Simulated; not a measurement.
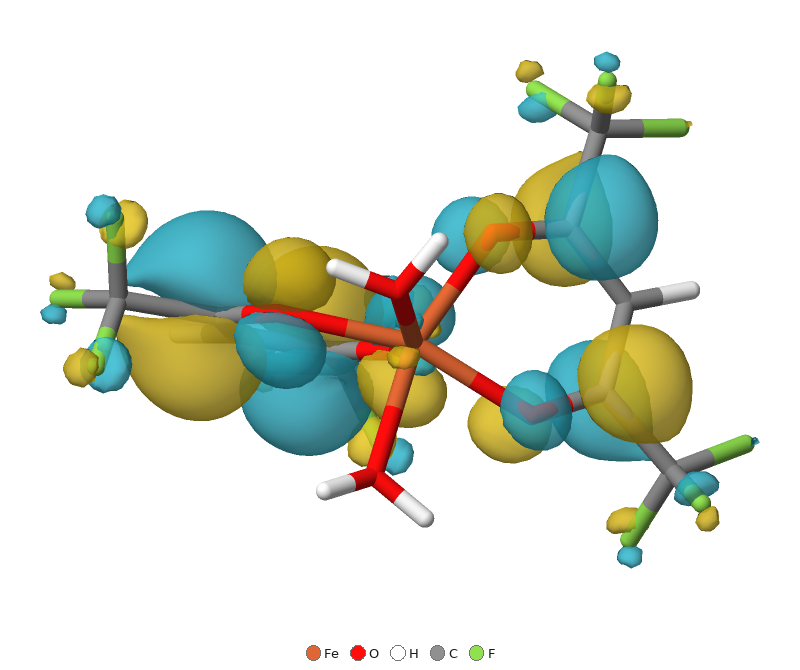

Figure 1: C₁₀H₆F₁₂FeO₆ (cis-Fe(H2O)2(hfac)2) (charge +1, sextet). The LUMO (α) at ±0.08 Å⁻³ᐟ² (yellow and cyan are the two phases), seen from one side.

Geometry: PBE-D4/def2-SVP.

Method: UKS PBE0-D4/def2-TZVP.

```yaml
atoms:
  - { symbol: Fe, position_ang: [0.9055, 0.0585, 0.4766] }
  - { symbol: O, position_ang: [1.0042, -0.2389, 2.5709] }
  - { symbol: H, position_ang: [1.4715, 0.3181, 3.2226] }
  - { symbol: H, position_ang: [1.1039, -1.1751, 2.8413] }
  - { symbol: O, position_ang: [2.9609, 0.6443, 0.4321] }
  - { symbol: H, position_ang: [3.0149, 1.6187, 0.5372] }
  - { symbol: H, position_ang: [3.4646, 0.4282, -0.3794] }
  - { symbol: O, position_ang: [-1.0518, 0.1766, 0.1847] }
  - { symbol: C, position_ang: [-1.8809, 1.1161, 0.4180] }
  - { symbol: C, position_ang: [-3.3545, 0.7341, 0.1334] }
  - { symbol: F, position_ang: [-3.6910, -0.3128, 0.9025] }
  - { symbol: F, position_ang: [-3.4735, 0.3870, -1.1573] }
  - { symbol: F, position_ang: [-4.1835, 1.7556, 0.3936] }
  - { symbol: C, position_ang: [-1.5607, 2.4064, 0.8765] }
  - { symbol: C, position_ang: [-0.2241, 2.7770, 1.1042] }
  - { symbol: C, position_ang: [0.1100, 4.1981, 1.6136] }
  - { symbol: F, position_ang: [0.9859, 4.7770, 0.7766] }
  - { symbol: F, position_ang: [0.6798, 4.0906, 2.8306] }
  - { symbol: F, position_ang: [-0.9841, 4.9643, 1.7093] }
  - { symbol: O, position_ang: [0.8016, 2.0346, 0.9411] }
  - { symbol: H, position_ang: [-2.3617, 3.1372, 1.0387] }
  - { symbol: O, position_ang: [0.7612, -1.9500, 0.6595] }
  - { symbol: C, position_ang: [0.3758, -2.7645, -0.2425] }
  - { symbol: C, position_ang: [0.0174, -4.1722, 0.2915] }
  - { symbol: F, position_ang: [1.1162, -4.7286, 0.8285] }
  - { symbol: F, position_ang: [-0.4464, -4.9668, -0.6832] }
  - { symbol: F, position_ang: [-0.9202, -4.0518, 1.2454] }
  - { symbol: C, position_ang: [0.2905, -2.4943, -1.6219] }
  - { symbol: C, position_ang: [0.7408, -1.2701, -2.1427] }
  - { symbol: C, position_ang: [0.7878, -1.0445, -3.6732] }
  - { symbol: F, position_ang: [2.0592, -0.8148, -4.0415] }
  - { symbol: F, position_ang: [0.0424, 0.0283, -3.9800] }
  - { symbol: F, position_ang: [0.3217, -2.1094, -4.3402] }
  - { symbol: O, position_ang: [1.1700, -0.2787, -1.4594] }
  - { symbol: H, position_ang: [-0.0533, -3.2783, -2.3069] }
```

> What is the character of this orbital?

Its weight (Hirshfeld) is mainly on C9 (about 15 %), C15 (about 15 %), C29 (about 10 %), C23 (about 10 %), O20 (about 10 %) and O8 (about 10 %). Its energy is −6.71 eV.

Cost: the PBE0-D4/def2-TZVP single point behind this (35 atoms in its input) took 11 s (wall time) on one NVIDIA H100 GPU, with 2 threads of AMD EPYC 7R13. The command was `dft run in.yaml --threads 2 --pin off --events-out ev --progress --plain --max-ram 22528MiB --backend cuda --devices 0, --max-vram 18GiB`. The host and GPU were shared, so the time is rough. The program was a development build.
